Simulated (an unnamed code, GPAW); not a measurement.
# Geometry or basis: what sets the conductance of a Pt chain with one Al atom in line, part 4 of 4

Wanted: T(E) of a Pt chain with one Al atom in line at a relaxed geometry in two programs, beside the unrelaxed structure.

GPAW 26.7.0 and the unnamed code; unnamed-code plane waves; relaxation of the junction with the lead ends held (the session's first sound run).

So far, transmission at the Fermi level (one spin): step 3 (plane waves, PBE) 1.02; step 5 (single-zeta polarised basis, PBE, GPAW) 1.01; step 6 (minimal basis, PBE, GPAW) 1.00; step 7 (RPBE in the dzp basis: xc = "RPBE") 1.01; step 8 (without the relaxation: geometry = "as built", PBE, GPAW) 1.37.

### 10. The levels side by side (continued)

Table of transmission, zone mean, sum over the listed spins by energy, zero at the Fermi level:

```
energy (eV)  pw-pbe    dzp    szp      sz  dzp-RPBE  asbuilt
     -2.000    1.01   1.01   1.01    1.02      1.01     1.08
     -1.800    1.02   1.03   1.03    1.09      1.03     1.08
     -1.600    1.13   1.13   1.12    1.27      1.12     1.08
     -1.400    1.19   1.22   1.25    1.42      1.22     1.11
     -1.325    1.20   1.23   1.25    1.43      1.23     1.13
     -1.200    1.17   1.24   1.25    1.44      1.24     1.16
     -1.000    1.11   1.15   1.15    1.39      1.15     1.19
     -0.800    1.24   1.21   1.21    1.44      1.21     1.21
     -0.600    1.38   1.41   1.44    1.67      1.42     1.23
     -0.550    1.34   1.52   1.51    1.77      1.53     1.24
     -0.525    1.31   1.54   1.51    1.80      1.53     1.24
     -0.400    1.43   1.22   1.20    1.56      1.21     1.27
     -0.275    1.20   1.33   1.03    1.47      1.12     1.31
     -0.200    1.14   1.17   1.15    1.16      1.16     1.34
      0.000    1.02   1.01   1.01    1.00      1.01     1.37
      0.200   0.931  0.917  0.926   0.906     0.918     1.28
      0.400   0.894  0.898  0.910   0.906     0.899     1.12
      0.525   0.905  0.901  0.906   0.894     0.902     1.03
      0.600   0.902  0.887  0.886   0.866     0.889    0.989
      0.800   0.737  0.673  0.678   0.650     0.676    0.897
      1.000   0.648  0.620  0.631   0.607     0.621    0.883
      1.200   0.627  0.607  0.617   0.595     0.605    0.873
      1.400   0.630  0.618  0.626   0.605     0.613    0.865
      1.600   0.658  0.656  0.662   0.641     0.647    0.858
      1.800   0.723  0.746  0.751   0.741     0.730    0.852
      1.925   0.809  0.897  0.905   0.985     0.880    0.849
      1.975   0.869  0.995  0.997   0.173     0.993    0.847
      2.000   0.907  0.919  0.894  0.0342     0.907    0.846
```

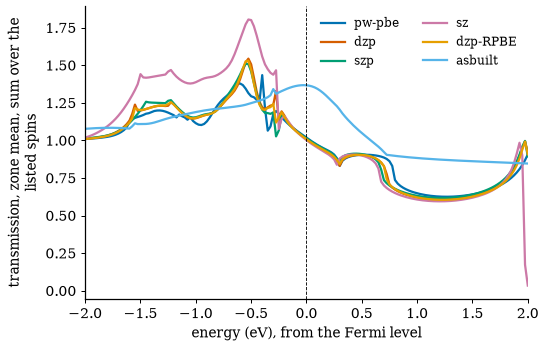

Transmission, zone mean, sum over the listed spins, plotted against energy.

### 11. Density threshold 1e-06, SCF mesh 1×1×1

The Hamiltonian is taken from the last density. The density threshold is one of the tests that end the cycle; the energy must settle too, so a loose value may not be the test that decides. The SCF mesh sets the Fermi level of the repeated cell.

This step: GPAW LCAO, PAW setups; Landauer transmission from Green's functions with principal layers (ASE), zero bias (GPAW 26.7.0).

Contents of run.py:

```python
import json
import numpy as np
from ase import Atoms
from ase.transport.calculators import TransportCalculator
from gpaw import GPAW, FermiDirac
from gpaw.lcao.tools import get_lcao_hamiltonian
from scipy.linalg import eigh

# The junction with lead layers at both ends, along the third cell vector
device = Atoms(
    ['Pt', 'Pt', 'Pt', 'Pt', 'Pt', 'Pt', 'Pt', 'Pt', 'Al', 'Pt', 'Pt', 'Pt', 'Pt', 'Pt', 'Pt', 'Pt', 'Pt'],
    positions=[
        [4.50000, 4.50000, 1.20000],
        [4.50000, 4.50000, 3.60000],
        [4.50000, 4.50000, 6.00000],
        [4.50000, 4.50000, 8.40000],
        [4.50000, 4.50000, 10.80000],
        [4.50000, 4.50000, 13.20000],
        [4.69941, 4.92138, 15.58596],
        [4.28033, 4.10293, 17.96396],
        [4.50835, 4.50094, 20.33671],
        [4.55710, 4.05124, 22.71116],
        [4.50415, 4.96288, 25.09257],
        [4.50000, 4.50000, 27.47940],
        [4.50000, 4.50000, 29.87940],
        [4.50000, 4.50000, 32.27940],
        [4.50000, 4.50000, 34.67940],
        [4.50000, 4.50000, 37.07940],
        [4.50000, 4.50000, 39.47940]],
    cell=[[9.0, 0.0, 0.0], [0.0, 9.0, 0.0], [0.0, 0.0, 40.6794]],
    pbc=True)

# One principal layer of the lead: the first 5 atoms of the device
lead = Atoms(
    ['Pt', 'Pt', 'Pt', 'Pt', 'Pt'],
    positions=[
        [4.50000, 4.50000, 1.20000],
        [4.50000, 4.50000, 3.60000],
        [4.50000, 4.50000, 6.00000],
        [4.50000, 4.50000, 8.40000],
        [4.50000, 4.50000, 10.80000]],
    cell=[[9.0, 0.0, 0.0], [0.0, 9.0, 0.0], [0.0, 0.0, 12.0]],
    pbc=True)

settings = dict(mode='lcao', basis='dzp', xc='PBE', h=0.2,
                occupations=FermiDirac(0.1), maxiter=250,
                mixer=dict(beta=0.1, nmaxold=8, weight=100.0),
                convergence=dict(density=1e-06))
energies = np.arange(-2, 2 + 1e-9, 0.025)
eta = 0.0001
n1, n2 = 1, 1
# k and -k transmit alike, so half of the mesh across the current serves
mesh = [(i, j) for i in range(n1) for j in range(n2) if (i, j) <= (-i % n1, -j % n2)]
weights = np.array([1 if (i, j) == (-i % n1, -j % n2) else 2 for i, j in mesh]) / (n1 * n2)

# [... helper functions left out ...]
fermi_lead = ground_state(lead, (1, 1, 10), 'lead.txt')
fermi_device = ground_state(device, (1, 1, 1), 'device.txt')
# [... loop over the mesh left out, but for ...]
        # Shift the lead onto the potential of the device's first layer
        shift = ((H[:, 0, 0] - H0[:, 0, 0]) / S0[0, 0]).real.mean()
# [...]
kT = 8.617333e-5 * 300
bias = [0.1, 0.2, 0.5, 1.0, 1.5, 2.0]
# [... integrals and printing left out ...]
```

Started as:

```console
$ OMP_NUM_THREADS=1 OPENBLAS_NUM_THREADS=1 python run.py
```

Log:

```text
basis functions: device 445, principal layer 135
Fermi level: lead -4.5366 eV, device -4.4448 eV; lead shifted by 0.0027 eV
largest coupling past the next layer 8.09e-06 eV, largest misfit of the first layer 0.257 eV
  E-E_F (eV)   T (one spin)  [channel counts left out]
    -2.000    1.0108e+00
    -1.975    1.0124e+00
    -1.950    1.0141e+00
    -1.925    1.0160e+00
    -1.900    1.0182e+00
    -1.875    1.0208e+00
    -1.850    1.0239e+00
    -1.825    1.0275e+00
    -1.800    1.0319e+00
    -1.775    1.0371e+00
    -1.750    1.0435e+00
    -1.725    1.0513e+00
    -1.700    1.0608e+00
    -1.675    1.0722e+00
    -1.650    1.0861e+00
    -1.625    1.1030e+00
[...]
1.825    7.5875e-01
     1.850    7.8031e-01
     1.875    8.0621e-01
     1.900    8.3791e-01
     1.925    8.7723e-01
     1.950    9.2549e-01
     1.975    9.7764e-01
     2.000    9.8864e-01
conductance at 300 K: 1.0116 G0 a cell; thermopower 3.813 uV/K
current from the zero-bias T(E) at 0.1 V: 7.8421 uA
current from the zero-bias T(E) at 0.2 V: 15.71 uA
current from the zero-bias T(E) at 0.5 V: 39.684 uA
current from the zero-bias T(E) at 1.0 V: 81.769 uA
current from the zero-bias T(E) at 1.5 V: 124.86 uA
current from the zero-bias T(E) at 2.0 V: 160.57 uA
```

The run finished with changed settings (conv = 1e-06 and scf_mesh = [1, 1, 1]); it serves as a test.

Side by side:

```
                                           quantity   this run   sound run  difference
                                   conductance (G₀)     1.0116      1.0108      7.6e-4
                                 thermopower (μV/K)     3.8127      3.9168      -0.104
largest coupling past the next principal layer (eV)   8.089e-6    8.089e-6    -2.6e-11
   largest misfit of the first principal layer (eV)    0.25663     0.23909      0.0175
                    shift that aligns the lead (eV)  0.0026596  -0.0011792     0.00384
         transmission at the Fermi level (one spin)     1.0101      1.0098      2.9e-4
```

### 12. Outcome

| Quantity | Value |
| --- | --- |
| conductance | 1.01 G₀ |
| transmission at the Fermi level, mean of the spins | 1.01 |
| thermopower | 3.92 μV/K |

What this shows: In the dzp basis the junction conducts 1.01 G₀ at 300 K, with T = 1.01 a spin at the Fermi level; the sz basis reaches that conductance within 10 %. Relaxation moved atoms by up to 0.47 Å and took the conductance from 1.36 to 1.01 G₀, as a ratio a larger change than the step from dzp to the minimal basis. Plane waves (PBE) give T = 1.02 there. At the Fermi level the three most open eigenchannels pass 0.95, 0.036 and 0.025. Measured against the first run (pw-pbe), the nearest curve is that of dzp-RPBE (r.m.s. 0.051) and the farthest that of sz (0.19). Wall time: 123 s (pw-pbe), on a shared host; the plane-wave run used 4 threads. The leads kept an estimated spacing and the cell its length, so the junction may be under some tension or compression. The run had no spin polarisation, so a magnetic state, which chains and small molecules with open shells often have, wasn't tested. Spin-orbit coupling is left out, which matters for the heavy atoms here. An evenly spaced straight chain is an idealisation: free chains tend to dimerise, zigzag or, where a band edge lies near the Fermi level, turn magnetic. The currents use the zero-bias T(E) throughout, which holds only while the bias is small against the distance to the nearest feature.

[Logs are printed without paths, hosts, clocks, repeated set-up lines and the standing remarks that a program may print on its own settings, such as how far it seeks lower states.]

[Hosts, paths, dates, database ids (printed as entryN), source tags and the programs' standing remarks are cut or masked in the printed files.]
